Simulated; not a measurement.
# Molecular dynamics of AlSiH₇O (part 1 of 3)

The run: molecular dynamics of AlSiH₇O. Method and program: RKS PBE-D4/def2-SVP.

It belongs to a series of runs on one base structure; here: dynamics from the highest image of the converged band. Figures and captions count atoms from 1; the log counts them from 0 in places.

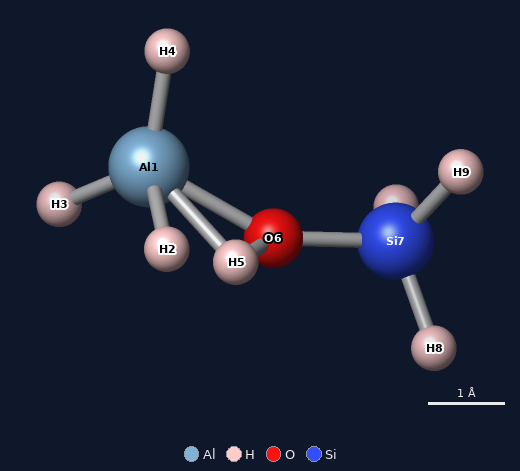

**Figure 1.** The input geometry (ball-and-stick view, seen at a tilt; atoms are numbered from 1 in the order of the input). Sticks mark near contacts. Bond lengths as drawn: Al–H 1.59 to 1.85 Å, Al–O 1.92 Å, H–O 1.19 Å, H–Si 1.50 Å and O–Si 1.70 Å.

## Input file
```yaml
crystal:
  periodic: [false, false, false]
  atoms:
    - { symbol: Al, position_ang: [-1.741203, 0.298924, -0.206363] }
    - { symbol: H, position_ang: [-1.706131, -1.192453, 0.725264] }
    - { symbol: H, position_ang: [-2.400729, 0.083361, -1.642528] }
    - { symbol: H, position_ang: [-2.015812, 1.563391, 0.730124] }
    - { symbol: H, position_ang: [-0.626047, -1.010308, 0.462148] }
    - { symbol: O, position_ang: [0.086205, -0.273229, -0.142445] }
    - { symbol: Si, position_ang: [1.745628, 0.061443, -0.004182] }
    - { symbol: H, position_ang: [2.503069, -1.225215, -0.1541] }
    - { symbol: H, position_ang: [2.048766, 0.674663, 1.333848] }
    - { symbol: H, position_ang: [2.106254, 1.019424, -1.101666] }
basis:
  gaussian: { orbitals: def2-SVP }
hamiltonian:
  xc: pbe
  dispersion: d4
md:
  timestep: 0.5
  n_steps: 200
  ensemble: nve
  temperature: 100.0
  initial_velocities: maxwell_boltzmann
  seed: 10946
```

Run as:
```bash
dft run input.yaml --threads 2 --pin off --max-ram 3072MiB --backend cpu --events-out ev --progress --plain --runs-dir out
```

## What the program printed
```
Engine: dft, x86_64-unknown-linux-gnu
Functional definition: PBE
  parameter kappa = 0.804
  parameter beta = 0.06672455060314922
  exchange = pbe_x(kappa = kappa, mu = beta*pi^2/3)
  correlation = pbe_c(beta = beta)
938 factors; their error is unknown
mean field evaluation 1: about -16614.0229 eV, gradient 5.1e1 eV
mean field evaluation 2: about -16590.3145 eV, gradient 1.2e2 eV
mean field evaluation 4: about -16618.9733 eV, gradient 2.9e0 eV
mean field evaluation 8: about -16619.0073 eV, gradient 2.7e-2 eV
mean field evaluation 16: about -16618.9512 eV, gradient 3.3e-5 eV
mean field -16618.95120931 eV, -610.7351922124 hartree, gradient 3.3e-5 eV, S^2 0.000000; 0 other end points of the search recorded, 0 dependent functions left out
the calculation of the forces begins
reference -16618.95125321 eV, -610.7351938258 hartree; 21, 21 occupied and 64, 64 virtual orbitals, 938 factors
md step     0: t =     0.00 fs  T =   100.0 K  F+E_penalty+E_count = -16619.11955172 eV  E_kin = 0.103408 eV  conserved = -16619.01614372 eV  (24 SCF iters)
these checks for a lower state are left out or cut short: starts, cluster_reference, orbital_swaps, neighbouring_geometries, increment
938 factors; their error is unknown
mean field -16618.94903062 eV, -610.7351121471 hartree, gradient 7.3e-6 eV, S^2 0.000000; 0 other end points of the search recorded, 0 dependent functions left out
the calculation of the forces begins
reference -16618.94907454 eV, -610.7351137611 hartree; 21, 21 occupied and 64, 64 virtual orbitals, 938 factors
md step     1: t =     0.50 fs  T =    97.9 K  F+E_penalty+E_count = -16619.11736552 eV  E_kin = 0.101239 eV  conserved = -16619.01612661 eV  (28 SCF iters)
[... from here on the SCF iterations and repeated set-up lines of each step are left out, up to the last step ...]
md step     2: t =     1.00 fs  T =    91.9 K  F+E_penalty+E_count = -16619.11113146 eV  E_kin = 0.095059 eV  conserved = -16619.01607254 eV  (28 SCF iters)
md step     3: t =     1.50 fs  T =    82.9 K  F+E_penalty+E_count = -16619.10172110 eV  E_kin = 0.085732 eV  conserved = -16619.01598897 eV  (27 SCF iters)
md step     4: t =     2.00 fs  T =    72.1 K  F+E_penalty+E_count = -16619.09046388 eV  E_kin = 0.074574 eV  conserved = -16619.01588945 eV  (28 SCF iters)
md step     5: t =     2.50 fs  T =    61.1 K  F+E_penalty+E_count = -16619.07893706 eV  E_kin = 0.063146 eV  conserved = -16619.01579058 eV  (28 SCF iters)
md step     6: t =     3.00 fs  T =    51.2 K  F+E_penalty+E_count = -16619.06870550 eV  E_kin = 0.052996 eV  conserved = -16619.01570918 eV  (20 SCF iters)
md step     7: t =     3.50 fs  T =    43.9 K  F+E_penalty+E_count = -16619.06105689 eV  E_kin = 0.045398 eV  conserved = -16619.01565900 eV  (20 SCF iters)
md step     8: t =     4.00 fs  T =    39.8 K  F+E_penalty+E_count = -16619.05678592 eV  E_kin = 0.041138 eV  conserved = -16619.01564765 eV  (20 SCF iters)
md step     9: t =     4.50 fs  T =    39.1 K  F+E_penalty+E_count = -16619.05607450 eV  E_kin = 0.040399 eV  conserved = -16619.01567502 eV  (21 SCF iters)
md step    10: t =     5.00 fs  T =    41.3 K  F+E_penalty+E_count = -16619.05849206 eV  E_kin = 0.042758 eV  conserved = -16619.01573359 eV  (20 SCF iters)
md step    11: t =     5.50 fs  T =    45.7 K  F+E_penalty+E_count = -16619.06311042 eV  E_kin = 0.047299 eV  conserved = -16619.01581114 eV  (21 SCF iters)
md step    12: t =     6.00 fs  T =    51.1 K  F+E_penalty+E_count = -16619.06869814 eV  E_kin = 0.052805 eV  conserved = -16619.01589301 eV  (29 SCF iters)
md step    13: t =     6.50 fs  T =    56.1 K  F+E_penalty+E_count = -16619.07394990 eV  E_kin = 0.057984 eV  conserved = -16619.01596540 eV  (27 SCF iters)
md step    14: t =     7.00 fs  T =    59.7 K  F+E_penalty+E_count = -16619.07770431 eV  E_kin = 0.061687 eV  conserved = -16619.01601767 eV  (29 SCF iters)
md step    15: t =     7.50 fs  T =    61.0 K  F+E_penalty+E_count = -16619.07911661 eV  E_kin = 0.063074 eV  conserved = -16619.01604242 eV  (28 SCF iters)
md step    16: t =     8.00 fs  T =    59.7 K  F+E_penalty+E_count = -16619.07777340 eV  E_kin = 0.061736 eV  conserved = -16619.01603786 eV  (28 SCF iters)
md step    17: t =     8.50 fs  T =    55.8 K  F+E_penalty+E_count = -16619.07373703 eV  E_kin = 0.057732 eV  conserved = -16619.01600464 eV  (28 SCF iters)
md step    18: t =     9.00 fs  T =    49.9 K  F+E_penalty+E_count = -16619.06753065 eV  E_kin = 0.051583 eV  conserved = -16619.01594741 eV  (25 SCF iters)
md step    19: t =     9.50 fs  T =    42.7 K  F+E_penalty+E_count = -16619.06006228 eV  E_kin = 0.044188 eV  conserved = -16619.01587405 eV  (30 SCF iters)
md step    20: t =    10.00 fs  T =    35.5 K  F+E_penalty+E_count = -16619.05249782 eV  E_kin = 0.036703 eV  conserved = -16619.01579463 eV  (29 SCF iters)
md step    21: t =    10.50 fs  T =    29.4 K  F+E_penalty+E_count = -16619.04609676 eV  E_kin = 0.030375 eV  conserved = -16619.01572137 eV  (21 SCF iters)
md step    22: t =    11.00 fs  T =    25.5 K  F+E_penalty+E_count = -16619.04202567 eV  E_kin = 0.026361 eV  conserved = -16619.01566477 eV  (21 SCF iters)
md step    23: t =    11.50 fs  T =    24.7 K  F+E_penalty+E_count = -16619.04118406 eV  E_kin = 0.025550 eV  conserved = -16619.01563384 eV  (29 SCF iters)
md step    24: t =    12.00 fs  T =    27.5 K  F+E_penalty+E_count = -16619.04406475 eV  E_kin = 0.028431 eV  conserved = -16619.01563346 eV  (28 SCF iters)
md step    25: t =    12.50 fs  T =    33.9 K  F+E_penalty+E_count = -16619.05067837 eV  E_kin = 0.035015 eV  conserved = -16619.01566370 eV  (28 SCF iters)
md step    26: t =    13.00 fs  T =    43.4 K  F+E_penalty+E_count = -16619.06055417 eV  E_kin = 0.044834 eV  conserved = -16619.01572026 eV  (28 SCF iters)
md step    27: t =    13.50 fs  T =    55.1 K  F+E_penalty+E_count = -16619.07281367 eV  E_kin = 0.057019 eV  conserved = -16619.01579458 eV  (27 SCF iters)
md step    28: t =    14.00 fs  T =    68.1 K  F+E_penalty+E_count = -16619.08630337 eV  E_kin = 0.070426 eV  conserved = -16619.01587721 eV  (27 SCF iters)
md step    29: t =    14.50 fs  T =    81.0 K  F+E_penalty+E_count = -16619.09975458 eV  E_kin = 0.083796 eV  conserved = -16619.01595830 eV  (28 SCF iters)
md step    30: t =    15.00 fs  T =    92.8 K  F+E_penalty+E_count = -16619.11194657 eV  E_kin = 0.095918 eV  conserved = -16619.01602897 eV  (28 SCF iters)
md step    31: t =    15.50 fs  T =   102.3 K  F+E_penalty+E_count = -16619.12185255 eV  E_kin = 0.105769 eV  conserved = -16619.01608350 eV  (28 SCF iters)
md step    32: t =    16.00 fs  T =   108.9 K  F+E_penalty+E_count = -16619.12875396 eV  E_kin = 0.112637 eV  conserved = -16619.01611703 eV  (28 SCF iters)
md step    33: t =    16.50 fs  T =   112.4 K  F+E_penalty+E_count = -16619.13233262 eV  E_kin = 0.116211 eV  conserved = -16619.01612186 eV  (27 SCF iters)
md step    34: t =    17.00 fs  T =   112.8 K  F+E_penalty+E_count = -16619.13276755 eV  E_kin = 0.116676 eV  conserved = -16619.01609183 eV  (27 SCF iters)
md step    35: t =    17.50 fs  T =   111.0 K  F+E_penalty+E_count = -16619.13083355 eV  E_kin = 0.114815 eV  conserved = -16619.01601879 eV  (27 SCF iters)
md step    36: t =    18.00 fs  T =   108.4 K  F+E_penalty+E_count = -16619.12799791 eV  E_kin = 0.112098 eV  conserved = -16619.01589954 eV  (27 SCF iters)
md step    37: t =    18.50 fs  T =   107.0 K  F+E_penalty+E_count = -16619.12641537 eV  E_kin = 0.110667 eV  conserved = -16619.01574789 eV  (23 SCF iters)
md step    38: t =    19.00 fs  T =   109.3 K  F+E_penalty+E_count = -16619.12865660 eV  E_kin = 0.113052 eV  conserved = -16619.01560468 eV  (28 SCF iters)
md step    39: t =    19.50 fs  T =   117.5 K  F+E_penalty+E_count = -16619.13703889 eV  E_kin = 0.121505 eV  conserved = -16619.01553373 eV  (26 SCF iters)
md step    40: t =    20.00 fs  T =   132.5 K  F+E_penalty+E_count = -16619.15265396 eV  E_kin = 0.137062 eV  conserved = -16619.01559232 eV  (26 SCF iters)
md step    41: t =    20.50 fs  T =   153.5 K  F+E_penalty+E_count = -16619.17453509 eV  E_kin = 0.158743 eV  conserved = -16619.01579169 eV  (26 SCF iters)
md step    42: t =    21.00 fs  T =   177.4 K  F+E_penalty+E_count = -16619.19953910 eV  E_kin = 0.183462 eV  conserved = -16619.01607728 eV  (26 SCF iters)
md step    43: t =    21.50 fs  T =   200.0 K  F+E_penalty+E_count = -16619.22319971 eV  E_kin = 0.206847 eV  conserved = -16619.01635271 eV  (26 SCF iters)
md step    44: t =    22.00 fs  T =   217.3 K  F+E_penalty+E_count = -16619.24119880 eV  E_kin = 0.224670 eV  conserved = -16619.01652837 eV  (26 SCF iters)
md step    45: t =    22.50 fs  T =   226.5 K  F+E_penalty+E_count = -16619.25074225 eV  E_kin = 0.234182 eV  conserved = -16619.01656012 eV  (26 SCF iters)
md step    46: t =    23.00 fs  T =   227.1 K  F+E_penalty+E_count = -16619.25127328 eV  E_kin = 0.234818 eV  conserved = -16619.01645523 eV  (26 SCF iters)
md step    47: t =    23.50 fs  T =   220.6 K  F+E_penalty+E_count = -16619.24440031 eV  E_kin = 0.228146 eV  conserved = -16619.01625417 eV  (26 SCF iters)
md step    48: t =    24.00 fs  T =   210.1 K  F+E_penalty+E_count = -16619.23326838 eV  E_kin = 0.217255 eV  conserved = -16619.01601344 eV  (26 SCF iters)
md step    49: t =    24.50 fs  T =   199.1 K  F+E_penalty+E_count = -16619.22167555 eV  E_kin = 0.205886 eV  conserved = -16619.01578912 eV  (26 SCF iters)
md step    50: t =    25.00 fs  T =   191.0 K  F+E_penalty+E_count = -16619.21317433 eV  E_kin = 0.197544 eV  conserved = -16619.01563030 eV  (26 SCF iters)
md step    51: t =    25.50 fs  T =   188.3 K  F+E_penalty+E_count = -16619.21028047 eV  E_kin = 0.194705 eV  conserved = -16619.01557533 eV  (26 SCF iters)
md step    52: t =    26.00 fs  T =   191.7 K  F+E_penalty+E_count = -16619.21386682 eV  E_kin = 0.198220 eV  conserved = -16619.01564650 eV  (26 SCF iters)
md step    53: t =    26.50 fs  T =   200.2 K  F+E_penalty+E_count = -16619.22284285 eV  E_kin = 0.207004 eV  conserved = -16619.01583845 eV  (25 SCF iters)
md step    54: t =    27.00 fs  T =   211.0 K  F+E_penalty+E_count = -16619.23429013 eV  E_kin = 0.218186 eV  conserved = -16619.01610413 eV  (26 SCF iters)
md step    55: t =    27.50 fs  T =   220.4 K  F+E_penalty+E_count = -16619.24425068 eV  E_kin = 0.227903 eV  conserved = -16619.01634814 eV  (23 SCF iters)
md step    56: t =    28.00 fs  T =   225.1 K  F+E_penalty+E_count = -16619.24922856 eV  E_kin = 0.232781 eV  conserved = -16619.01644777 eV  (26 SCF iters)
md step    57: t =    28.50 fs  T =   224.1 K  F+E_penalty+E_count = -16619.24802875 eV  E_kin = 0.231711 eV  conserved = -16619.01631807 eV  (26 SCF iters)
md step    58: t =    29.00 fs  T =   219.4 K  F+E_penalty+E_count = -16619.24291754 eV  E_kin = 0.226915 eV  conserved = -16619.01600299 eV  (26 SCF iters)
md step    59: t =    29.50 fs  T =   215.8 K  F+E_penalty+E_count = -16619.23882726 eV  E_kin = 0.223127 eV  conserved = -16619.01570010 eV  (26 SCF iters)
md step    60: t =    30.00 fs  T =   217.3 K  F+E_penalty+E_count = -16619.24035713 eV  E_kin = 0.224718 eV  conserved = -16619.01563901 eV  (26 SCF iters)
md step    61: t =    30.50 fs  T =   224.9 K  F+E_penalty+E_count = -16619.24840705 eV  E_kin = 0.232522 eV  conserved = -16619.01588507 eV  (26 SCF iters)
md step    62: t =    31.00 fs  T =   235.0 K  F+E_penalty+E_count = -16619.25925332 eV  E_kin = 0.242982 eV  conserved = -16619.01627137 eV  (26 SCF iters)
md step    63: t =    31.50 fs  T =   242.2 K  F+E_penalty+E_count = -16619.26699008 eV  E_kin = 0.250443 eV  conserved = -16619.01654701 eV  (26 SCF iters)
md step    64: t =    32.00 fs  T =   242.5 K  F+E_penalty+E_count = -16619.26727776 eV  E_kin = 0.250715 eV  conserved = -16619.01656306 eV  (26 SCF iters)
md step    65: t =    32.50 fs  T =   235.3 K  F+E_penalty+E_count = -16619.25965693 eV  E_kin = 0.243319 eV  conserved = -16619.01633821 eV  (26 SCF iters)
md step    66: t =    33.00 fs  T =   223.8 K  F+E_penalty+E_count = -16619.24741153 eV  E_kin = 0.231420 eV  conserved = -16619.01599199 eV  (26 SCF iters)
md step    67: t =    33.50 fs  T =   212.9 K  F+E_penalty+E_count = -16619.23581679 eV  E_kin = 0.220157 eV  conserved = -16619.01565941 eV  (26 SCF iters)
md step    68: t =    34.00 fs  T =   207.5 K  F+E_penalty+E_count = -16619.23004308 eV  E_kin = 0.214602 eV  conserved = -16619.01544125 eV  (26 SCF iters)
md step    69: t =    34.50 fs  T =   210.9 K  F+E_penalty+E_count = -16619.23352214 eV  E_kin = 0.218130 eV  conserved = -16619.01539253 eV  (26 SCF iters)
md step    70: t =    35.00 fs  T =   223.9 K  F+E_penalty+E_count = -16619.24702466 eV  E_kin = 0.231498 eV  conserved = -16619.01552650 eV  (26 SCF iters)
md step    71: t =    35.50 fs  T =   244.3 K  F+E_penalty+E_count = -16619.26842981 eV  E_kin = 0.252611 eV  conserved = -16619.01581836 eV  (26 SCF iters)
md step    72: t =    36.00 fs  T =   267.8 K  F+E_penalty+E_count = -16619.29314514 eV  E_kin = 0.276943 eV  conserved = -16619.01620243 eV  (26 SCF iters)
md step    73: t =    36.50 fs  T =   288.8 K  F+E_penalty+E_count = -16619.31520655 eV  E_kin = 0.298639 eV  conserved = -16619.01656740 eV  (23 SCF iters, 3 dispersion substeps)
md step    74: t =    37.00 fs  T =   302.0 K  F+E_penalty+E_count = -16619.32907638 eV  E_kin = 0.312306 eV  conserved = -16619.01677087 eV  (26 SCF iters, 3 dispersion substeps)
md step    75: t =    37.50 fs  T =   304.8 K  F+E_penalty+E_count = -16619.33185846 eV  E_kin = 0.315166 eV  conserved = -16619.01669248 eV  (26 SCF iters, 3 dispersion substeps)
md step    76: t =    38.00 fs  T =   298.5 K  F+E_penalty+E_count = -16619.32503939 eV  E_kin = 0.308708 eV  conserved = -16619.01633154 eV  (26 SCF iters, 3 dispersion substeps)
md step    77: t =    38.50 fs  T =   288.6 K  F+E_penalty+E_count = -16619.31433146 eV  E_kin = 0.298460 eV  conserved = -16619.01587180 eV  (26 SCF iters, 3 dispersion substeps)
md step    78: t =    39.00 fs  T =   281.6 K  F+E_penalty+E_count = -16619.30678910 eV  E_kin = 0.291186 eV  conserved = -16619.01560292 eV  (26 SCF iters, 3 dispersion substeps)
md step    79: t =    39.50 fs  T =   281.2 K  F+E_penalty+E_count = -16619.30650673 eV  E_kin = 0.290812 eV  conserved = -16619.01569486 eV  (26 SCF iters, 3 dispersion substeps)
md step    80: t =    40.00 fs  T =   286.3 K  F+E_penalty+E_count = -16619.31213015 eV  E_kin = 0.296081 eV  conserved = -16619.01604882 eV  (26 SCF iters, 3 dispersion substeps)
md step    81: t =    40.50 fs  T =   291.9 K  F+E_penalty+E_count = -16619.31828846 eV  E_kin = 0.301893 eV  conserved = -16619.01639562 eV  (26 SCF iters, 3 dispersion substeps)
md step    82: t =    41.00 fs  T =   293.1 K  F+E_penalty+E_count = -16619.31956513 eV  E_kin = 0.303040 eV  conserved = -16619.01652496 eV  (26 SCF iters, 3 dispersion substeps)
md step    83: t =    41.50 fs  T =   287.5 K  F+E_penalty+E_count = -16619.31373429 eV  E_kin = 0.297330 eV  conserved = -16619.01640404 eV  (26 SCF iters, 3 dispersion substeps)
md step    84: t =    42.00 fs  T =   276.8 K  F+E_penalty+E_count = -16619.30241550 eV  E_kin = 0.286281 eV  conserved = -16619.01613407 eV  (26 SCF iters, 3 dispersion substeps)
md step    85: t =    42.50 fs  T =   264.8 K  F+E_penalty+E_count = -16619.28964271 eV  E_kin = 0.273792 eV  conserved = -16619.01585050 eV  (26 SCF iters, 3 dispersion substeps)
md step    86: t =    43.00 fs  T =   255.4 K  F+E_penalty+E_count = -16619.27979084 eV  E_kin = 0.264134 eV  conserved = -16619.01565711 eV  (26 SCF iters, 3 dispersion substeps)
md step    87: t =    43.50 fs  T =   251.7 K  F+E_penalty+E_count = -16619.27590008 eV  E_kin = 0.260291 eV  conserved = -16619.01560921 eV  (26 SCF iters, 3 dispersion substeps)
md step    88: t =    44.00 fs  T =   254.3 K  F+E_penalty+E_count = -16619.27873644 eV  E_kin = 0.263017 eV  conserved = -16619.01571983 eV  (26 SCF iters, 3 dispersion substeps)
md step    89: t =    44.50 fs  T =   261.7 K  F+E_penalty+E_count = -16619.28654362 eV  E_kin = 0.270575 eV  conserved = -16619.01596886 eV  (26 SCF iters, 3 dispersion substeps)
md step    90: t =    45.00 fs  T =   269.9 K  F+E_penalty+E_count = -16619.29538632 eV  E_kin = 0.279087 eV  conserved = -16619.01629964 eV  (26 SCF iters, 3 dispersion substeps)
```

Timing: the PBE-D4/def2-SVP dynamics run behind this (10 atoms in its input) took 3 min of wall time on 2 threads of Intel Xeon Platinum 8488C (Sapphire Rapids), with a peak memory of 0.13 GiB. The host was shared with other jobs. The program was a development build.
